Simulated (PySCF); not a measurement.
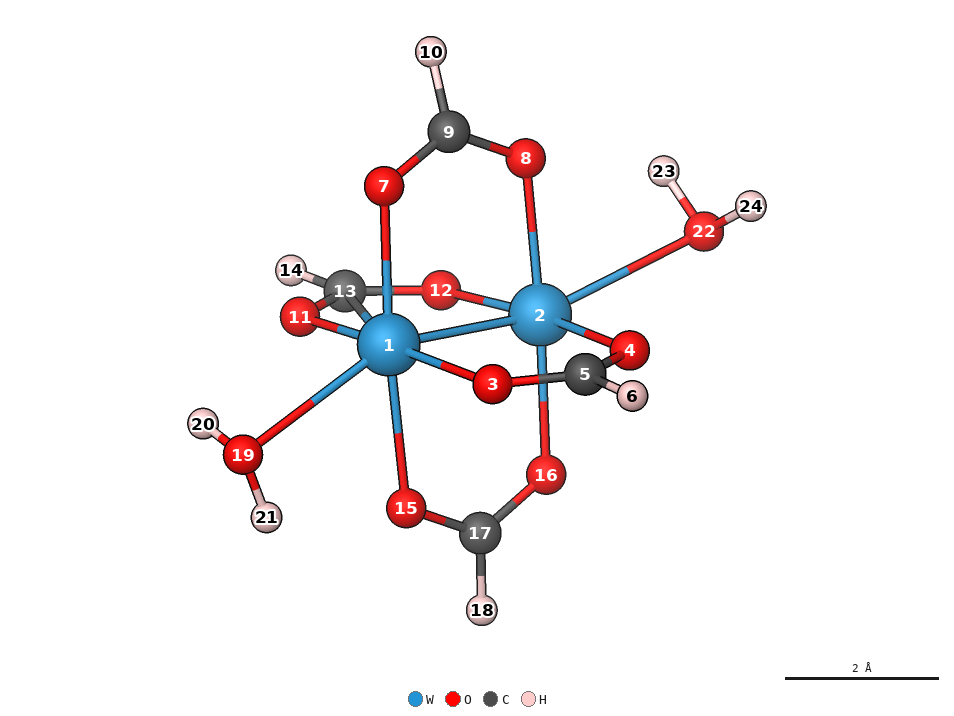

The species is neutral and a spin singlet. Geometry: a frame of a GFN2-xTB molecular-dynamics simulation, not a minimum.

Estimate the angles W1–O7–C9, W1–O11–C13, W1–O19–H20, W2–W1–O15, W2–W1–O19, O3–W1–O15, O4–W2–O16, O7–W1–O19, O8–W2–O12, O8–C9–H10, O12–C13–H14, C13–W1–O15.

| angle | degrees |
| --- | --- |
| W1–O7–C9 | 116.0 |
| W1–O11–C13 | 117.4 |
| W1–O19–H20 | 83.9 |
| W2–W1–O15 | 85.8 |
| W2–W1–O19 | 155.0 |
| O3–W1–O15 | 84.3 |
| O4–W2–O16 | 86.7 |
| O7–W1–O19 | 116.4 |
| O8–W2–O12 | 87.7 |
| O8–C9–H10 | 113.7 |
| O12–C13–H14 | 121.3 |
| C13–W1–O15 | 90.1 |

Timing: the calculation behind this (24 atoms in its input) took 74 s (wall time) on one thread of Intel Xeon Platinum 8259CL, with a peak memory of 0.66 GiB. The host was shared with other jobs, which can slow a run.
